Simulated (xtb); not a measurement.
**One shape, several levels: singlet CH2F+**

Wanted: a comparison of 3 runs (GFN2-xTB, GFN0-xTB, GFN1-xTB) of singlet CH2F+. 

Program for the calculation: xtb 6.7.1.

9 further runs of the same task are left out: 9 set aside as unsound or not needed.

## (1) Starting point

The species is CH2F+ (4 atoms), meant as a singlet with charge +1. SMILES of the parent species: `[CH2]F`. The coordinates come from a PBE0-D4/def2-TZVP relaxation. That shape belongs to the parent species and isn't relaxed for this state.

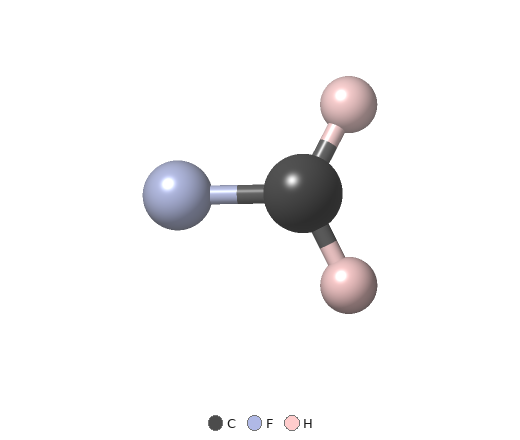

Viewed from a chosen angle; carbon dark grey, fluorine light blue, hydrogen pink.

## (2) Energy and gradient at GFN2-xTB (run 1)

The input, detailed.inp:

```
$chrg 1
$spin 0
$end
```

The input, coord:

```
$coord angs
    -0.0301000    -0.0576000    -0.1311000  C
     0.9500000     0.6940000     0.3646000  F
    -0.9469000     0.4723000    -0.3525000  H
     0.0270000    -1.1087000     0.1190000  H
$end
```

Run with:

```console
$ xtb coord --input detailed.inp --json --grad --gfn 2 > run.log
```

The log of the run:

```text
* xtb version 6.7.1
[...]
          :  # basis functions                  10          :
[...]
          :  # electrons                        12          :
[...]
          :  Hamiltonian                  GFN2-xTB          :
[...]
          :  net charge                          1          :
          :  unpaired electrons                  0          :
[...]
   *** convergence criteria satisfied after 10 iterations ***
[...]
         ::                     SUMMARY                     ::
         :::::::::::::::::::::::::::::::::::::::::::::::::::::
         :: total energy              -7.250260224605 Eh    ::
         :: gradient norm              0.141167115575 Eh/a0 ::
         :: HOMO-LUMO gap              2.264343166948 eV    ::
         ::.................................................::
         :: SCC energy                -7.297420109566 Eh    ::
         :: -> isotropic ES            0.171401560615 Eh    ::
         :: -> anisotropic ES         -0.012353127346 Eh    ::
         :: -> anisotropic XC          0.006159897765 Eh    ::
         :: -> dispersion             -0.000352434807 Eh    ::
         :: repulsion energy           0.047159884961 Eh    ::
         :: add. restraining           0.000000000000 Eh    ::
         :: total charge               1.000000000000 e     ::
         :::::::::::::::::::::::::::::::::::::::::::::::::::::
[...]
         6        2.0000           -0.8253700             -22.4595 (HOMO)
         7                         -0.7421569             -20.1951 (LUMO)
[...]
     #   Z          covCN         q      C6AA      α(0)
     1   6 C        2.635     0.239    23.002     7.845
     2   9 F        0.784     0.175     8.002     3.341
     3   1 H        0.925     0.293     0.730     1.336
     4   1 H        0.925     0.293     0.730     1.336
[...]
molecular dipole:
                 x           y           z       tot (Debye)
 q only:       -0.209      -0.149      -0.068
   full:       -0.189      -0.155      -0.127       0.700
molecular quadrupole (traceless):
[...]
          | TOTAL ENERGY               -7.250260224605 Eh   |
          | GRADIENT NORM               0.141167115575 Eh/α |
          | HOMO-LUMO GAP               2.264343166948 eV   |
           -------------------------------------------------
[...]
```

Standard error:

```text
normal termination of xtb
```

It took 0.067 s on 1 thread of AMD EPYC, shared host.

## (3) Energy and forces at GFN0-xTB (run 2)

The input, mol.xyz:

```xyz
4

C     -0.03010    -0.05760    -0.13110
F      0.95000     0.69400     0.36460
H     -0.94690     0.47230    -0.35250
H      0.02700    -1.10870     0.11900
```

Run with:

```console
$ xtb mol.xyz --gfn 0 --chrg 1 --grad | tee xtb.out
```

The log of the run:

```text
* xtb version 6.7.1
[...]
          :  # basis functions                  12          :
[...]
          :  # electrons                        12          :
[...]
 Zeroth order Hamiltonian       ...        0 min,  0.000 sec ( 13.975%)
[...]
         ::                     SUMMARY                     ::
         :::::::::::::::::::::::::::::::::::::::::::::::::::::
         :: total energy              -5.207720948423 Eh    ::
         :: gradient norm              0.152094012930 Eh/a0 ::
         :: HOMO-LUMO gap              2.294552185279 eV    ::
         ::.................................................::
         :: H0 energy                 -6.726071745762 Eh    ::
         :: repulsion energy           0.056513944028 Eh    ::
         :: electrostat energy         1.474895393018 Eh    ::
         :: -> Gsolv                   0.000000000000 Eh    ::
         ::    -> Gsasa                0.000000000000 Eh    ::
         ::    -> Gshift               0.000000000000 Eh    ::
         :: dispersion energy         -0.000173788514 Eh    ::
         :: short-range corr.         -0.012884751193 Eh    ::
         :: add. restraining           0.000000000000 Eh    ::
         :: total charge               1.000000000000 e     ::
         :::::::::::::::::::::::::::::::::::::::::::::::::::::
[...]
         6        2.0000           -0.4354491             -11.8492 (HOMO)
         7                         -0.3511259              -9.5546 (LUMO)
[...]
     #   Z          covCN         q      C6AA      α(0)
     1   6 C        2.635     0.422    21.066     7.484
     2   9 F        0.784    -0.057     9.906     3.625
     3   1 H        0.925     0.317     0.660     1.270
     4   1 H        0.925     0.317     0.659     1.270
[...]
     #   Z sym  total        # sym  WBO       # sym  WBO       # sym  WBO
 ---------------------------------------------------------------------------
     1   6 C    3.627 --     2 F    1.660     3 H    0.983     4 H    0.983
     2   9 F    1.722 --     1 C    1.660
     3   1 H    1.009 --     1 C    0.983
     4   1 H    1.009 --     1 C    0.983
 ---------------------------------------------------------------------------
[...]
          | TOTAL ENERGY               -5.207720948423 Eh   |
          | GRADIENT NORM               0.152094012930 Eh/α |
          | HOMO-LUMO GAP               2.294552185279 eV   |
           -------------------------------------------------
[...]
```

Standard error:

```text
normal termination of xtb
```

Run time: 0.065 s. Hardware: 1 thread of AMD EPYC, shared host.

## (4) Energy and gradient at GFN1-xTB (run 3)

The input, mol.xyz:

```xyz
4

C     -0.03010000    -0.05760000    -0.13110000
F      0.95000000     0.69400000     0.36460000
H     -0.94690000     0.47230000    -0.35250000
H      0.02700000    -1.10870000     0.11900000
```

Run with:

```console
$ xtb --gfn 1 -c 1 --grad -- mol.xyz > run.log 2> xtb.err
```

The log of the run:

```text
* xtb version 6.7.1
[...]
          :  # basis functions                  12          :
[...]
          :  # electrons                        12          :
[...]
          :  Hamiltonian                  GFN1-xTB          :
[...]
          :  net charge                          1          :
          :  unpaired electrons                  0          :
[...]
   *** convergence criteria satisfied after 10 iterations ***
[...]
         ::                     SUMMARY                     ::
         :::::::::::::::::::::::::::::::::::::::::::::::::::::
         :: total energy              -7.676131874174 Eh    ::
         :: gradient norm              0.139510780672 Eh/a0 ::
         :: HOMO-LUMO gap              3.092585017824 eV    ::
         ::.................................................::
         :: SCC energy                -7.720648180669 Eh    ::
         :: -> electrostatic           0.197256131424 Eh    ::
         :: repulsion energy           0.044873609156 Eh    ::
         :: dispersion energy         -0.000357302661 Eh    ::
         :: halogen bond corr.         0.000000000000 Eh    ::
         :: add. restraining           0.000000000000 Eh    ::
         :: total charge               1.000000000000 e     ::
         :::::::::::::::::::::::::::::::::::::::::::::::::::::
[...]
         6        2.0000           -0.8757844             -23.8313 (HOMO)
         7                         -0.7621339             -20.7387 (LUMO)
[...]
     #   Z sym  total        # sym  WBO       # sym  WBO       # sym  WBO
 ---------------------------------------------------------------------------
     1   6 C    3.307 --     2 F    1.456     3 H    0.926     4 H    0.926
     2   9 F    1.500 --     1 C    1.456
     3   1 H    0.955 --     1 C    0.926
     4   1 H    0.955 --     1 C    0.926
 ---------------------------------------------------------------------------
[...]
          | TOTAL ENERGY               -7.676131874174 Eh   |
          | GRADIENT NORM               0.139510780672 Eh/α |
          | HOMO-LUMO GAP               3.092585017824 eV   |
           -------------------------------------------------
[...]
```

Standard error:

```text
normal termination of xtb
```

Run time: 0.057 s. Hardware: 1 thread of AMD EPYC, shared host.

## (5) The series

```csv
run,level,energy (Eh),HOMO energy (eV),LUMO energy (eV),HOMO–LUMO gap (eV),wall time
1,GFN2-xTB,-7.250260,-22.46,-20.20,2.26,0.067 s
2,GFN0-xTB,-5.207721,-11.85,-9.55,2.29,0.065 s
3,GFN1-xTB,-7.676132,-23.83,-20.74,3.09,0.057 s
```

## (6) Results

| quantity | value |
| --- | --- |
| run 3: total energy | -7.67613 Eh |
| run 3: HOMO energy | -23.83 eV |
| run 3: LUMO energy | -20.74 eV |
| run 3: HOMO–LUMO gap | 3.09 eV |
| run 3: dispersion energy | -0.94 kJ/mol |
| run 3: largest force on an atom | 5.264 eV/Å |

In words: The HOMO–LUMO gap runs from 2.26 eV (GFN2-xTB) to 3.09 eV (GFN1-xTB). Force-field and semi-empirical energies have zeros of their own, so their totals don't compare. All runs together took 0.19 s, the longest 0.067 s.
